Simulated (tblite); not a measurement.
## C3H7BrSi2: geometry relaxation

- system: C3H7BrSi2, SMILES Br[SiH]1C=C[SiH2]C1
- method: IPEA1-xTB, R-SCC (tblite 0.8.0)

The geometry comes from this level: GFN2-xTB.

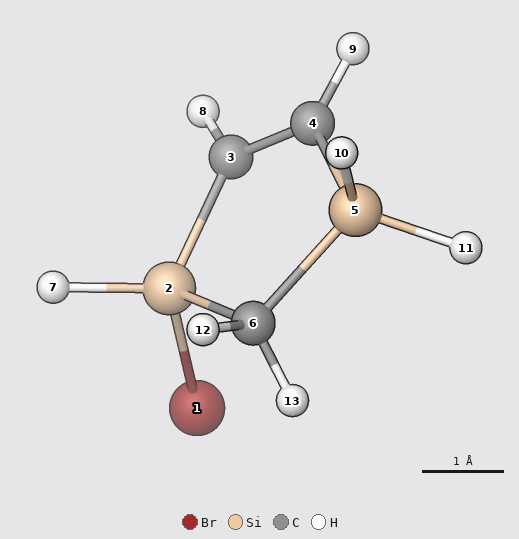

**Figure 1.** The input geometry (ball-and-stick view, seen at a tilt; atoms are numbered from 1 in the order of the input). Bond lengths as drawn: Br–Si 2.24 Å, C–C 1.33 Å, C–H 1.08 to 1.09 Å, C–Si 1.88 to 1.91 Å and H–Si 1.46 to 1.47 Å.

## Input (calc.py)
```python
# IPEA1-xTB geometry optimisation with ASE
import json
import numpy as np
from ase import Atoms
from ase.units import Bohr
from tblite.ase import TBLite
from ase.units import kJ, mol as mol_
from ase.units import Debye
from ase.optimize import BFGS

system = Atoms(["Br", "Si", "C", "C", "Si", "C", "H", "H", "H", "H", "H", "H", "H"], positions=Bohr * np.array([
    [-5.998236, 0.066443, 1.164733],
    [-2.475919, -1.009605, -0.908694],
    [-0.270873, -2.667802, 1.323791],
    [1.898816, -1.489388, 1.821299],
    [2.498539, 1.652169, 0.240713],
    [-0.552972, 1.913952, -1.679286],
    [-3.368437, -2.522539, -3.033313],
    [-0.737995, -4.465026, 2.182369],
    [3.259910, -2.317088, 3.105292],
    [4.725052, 1.512953, -1.403632],
    [2.746566, 3.684796, 2.102339],
    [-0.146926, 2.003525, -3.691939],
    [-1.577506, 3.637591, -1.223654],
]))
start = system.get_positions()

system.calc = TBLite(method="IPEA1-xTB", multiplicity=1, verbosity=0)
opt = BFGS(system, trajectory="opt.traj", logfile="-")
done = opt.run(fmax=0.5, steps=400)
print("converged:", done, "after", opt.nsteps, "steps")
print(f"E: {system.get_potential_energy() / (kJ / mol_):.6f} kJ/mol")
print(f"Dipole: {np.linalg.norm(system.get_dipole_moment()) / Debye:.4f} D")
print("Charges:", np.round(system.get_charges(), 4))
print("Final positions (angstrom):")
for a in system:
    print(f"{a.symbol:<2} {a.x:12.6f} {a.y:12.6f} {a.z:12.6f}")
print(f"largest displacement {np.linalg.norm(system.positions - start, axis=1).max():.4f} angstrom")
json.dump(dict(energy=system.get_potential_energy(), forces=system.get_forces().tolist(), dipole=system.get_dipole_moment().tolist(), charges=system.get_charges().tolist(),
               symbols=system.get_chemical_symbols(), start=start.tolist(), final=system.positions.tolist(), success=bool(done)), open("results.json", "w"))
```

Machine: 1 thread of Arm Neoverse V1, 24 GiB of memory available, shared host.

Command:
```bash
python calc.py
```

## What the program printed
```
Step     Time          Energy          fmax
BFGS:    0 19:01:35     -514.027955        2.267125
BFGS:    1 19:01:35     -514.105236        1.731759
BFGS:    2 19:01:35     -514.147094        0.408305
converged: True after 2 steps
E: -49607.653536 kJ/mol
Dipole: 1.6306 D
Charges: [-0.0459  0.1709 -0.0519 -0.0572  0.1169 -0.1239 -0.0527  0.0331  0.0363
 -0.0591 -0.0584  0.0455  0.0465]
Final positions (angstrom):
Br    -3.164720     0.030127     0.609582
Si    -1.340882    -0.538726    -0.480419
C     -0.159513    -1.414339     0.686831
C      1.022540    -0.771916     0.964102
Si     1.329474     0.878014     0.126240
C     -0.285129     1.011285    -0.886656
H     -1.772606    -1.324574    -1.591233
H     -0.383836    -2.374017     1.164987
H      1.729588    -1.239116     1.655310
H      2.485970     0.805070    -0.727695
H      1.455608     1.935299     1.097131
H     -0.075872     1.067958    -1.966347
H     -0.840611     1.934924    -0.651824
largest displacement 0.0310 angstrom
```

## Trajectory as extended XYZ (Å, eV, eV/Å), 3 frames, from step=0 to step=2
```
13
Properties=species:S:1:pos:R:3:forces:R:3 step=0 energy=-514.02796
Br   -3.1741    0.0352    0.6163    0.4868  -0.2220  -0.3204
Si   -1.3102   -0.5343   -0.4809   -1.3244  -0.2561   0.0099
C    -0.1433   -1.4117    0.7005   -1.7781  -0.7668  -0.7553
C     1.0048   -0.7882    0.9638    1.8714   1.2419   0.3088
Si    1.3222    0.8743    0.1274    0.3350   0.1517  -0.0270
C    -0.2926    1.0128   -0.8886    0.3771  -0.1418   0.1751
H    -1.7825   -1.3349   -1.6052    0.3948   0.4310   0.5950
H    -0.3905   -2.3628    1.1549    0.2472  -0.3471   0.3384
H     1.7251   -1.2262    1.6433    0.1117  -0.4303   0.3813
H     2.5004    0.8006   -0.7428   -0.5867   0.1536   0.5887
H     1.4534    1.9499    1.1125    0.0660  -0.5792  -0.5898
H    -0.0777    1.0602   -1.9537    0.0891   0.2822  -0.5849
H    -0.8348    1.9249   -0.6475   -0.2897   0.4829  -0.1197
13
Properties=species:S:1:pos:R:3:forces:R:3 step=1 energy=-514.10524
Br   -3.1672    0.0320    0.6118    0.0456  -0.0855  -0.0801
Si   -1.3291   -0.5379   -0.4807   -0.5666   0.0182   0.0226
C    -0.1687   -1.4227    0.6897    1.4187   0.9930   0.0086
C     1.0315   -0.7704    0.9682   -1.4315  -0.5608  -0.4638
Si    1.3270    0.8765    0.1270    0.1036   0.0832  -0.0563
C    -0.2872    1.0108   -0.8861    0.0529   0.0919  -0.1056
H    -1.7769   -1.3287   -1.5967    0.2340   0.2115   0.2671
H    -0.3870   -2.3678    1.1597    0.1900  -0.4259   0.3441
H     1.7267   -1.2323    1.6487    0.2160  -0.4453   0.4443
H     2.4920    0.8028   -0.7344   -0.3231   0.1434   0.3770
H     1.4544    1.9416    1.1041    0.0856  -0.3518  -0.4018
H    -0.0765    1.0642   -1.9621    0.0219   0.2253  -0.1724
H    -0.8389    1.9318   -0.6492   -0.0472   0.1027  -0.1837
13
Properties=species:S:1:pos:R:3:forces:R:3 step=2 energy=-514.14709
Br   -3.1647    0.0301    0.6096   -0.1936  -0.0147   0.0631
Si   -1.3409   -0.5387   -0.4804   -0.0568   0.1501   0.0899
C    -0.1595   -1.4143    0.6868    0.3433  -0.0759   0.1123
C     1.0225   -0.7719    0.9641   -0.1339  -0.3606   0.1369
Si    1.3295    0.8780    0.1262   -0.1186  -0.0682  -0.0534
C    -0.2851    1.0113   -0.8867   -0.0811   0.1426  -0.1967
H    -1.7726   -1.3246   -1.5912    0.1372   0.0645   0.0665
H    -0.3838   -2.3740    1.1650    0.3127   0.1837   0.0205
H     1.7296   -1.2391    1.6553   -0.2120  -0.1409   0.0109
H     2.4860    0.8051   -0.7277   -0.1253   0.1213   0.2258
H     1.4556    1.9353    1.0971    0.0989  -0.1913  -0.2458
H    -0.0759    1.0680   -1.9664   -0.0021   0.1966  -0.0329
H    -0.8406    1.9349   -0.6518    0.0312  -0.0074  -0.1971
```

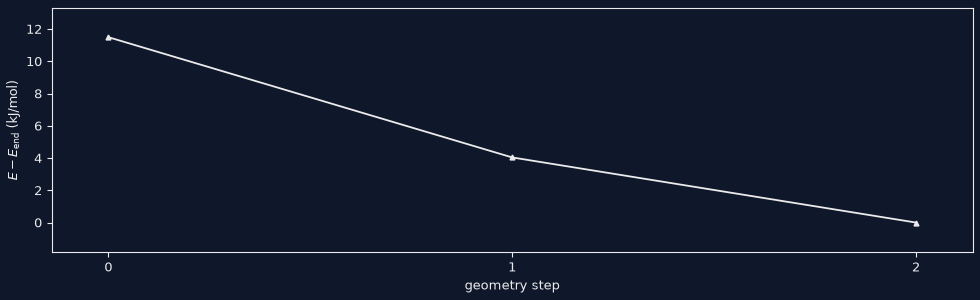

**Figure 2.** Progress of the relaxation, step by step (steps are counted from 0).

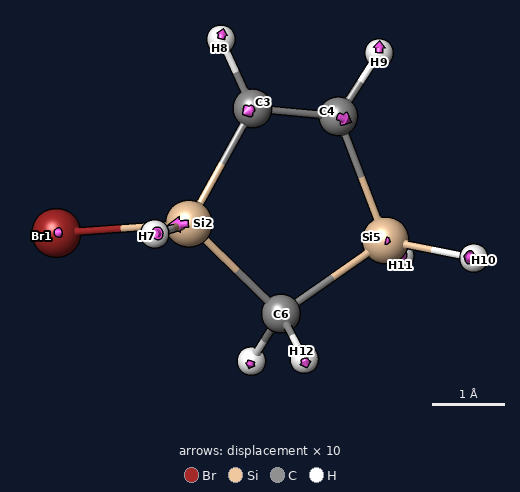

**Figure 3.** The starting structure with the displacements as pink arrows, magnified 10 times (ball-and-stick view, seen at a tilt). The two geometries are laid on each other by the best rigid fit. Over 2 geometry steps the energy falls by 11.5 kJ/mol. The largest force component goes from 1.9 to 0.36 eV/Å. The atom that moves furthest after the best rigid fit is Si2 (0.031 Å). Largest moves by element: Si 0.031 Å, C 0.024 Å, H 0.021 Å, Br 0.013 Å. Among the contacts that change: C3–C4 1.333 → 1.374 Å, Br1–Si2 2.237 → 2.200 Å, Si2–H7 1.459 → 1.428 Å, Si5–H10 1.467 → 1.439 Å. Among the angles that change: Si5–C4–H9 121.5° → 123.5°. (Atoms are counted from 1 in the order of the input.)

## Key numbers

| quantity | value |
| --- | --- |
| outcome | converged |
| total energy | −18.894557 hartree |
| largest force | 0.408 eV/Å |
| dipole moment | 1.63 D |
| wall time | 0.73 s |
| peak memory | 0.092 GiB |

## Notes

Settings chosen away from the usual ones: fmax. These settings are looser than, or depart from, a standard set-up, so the numbers are not reference values for this system.
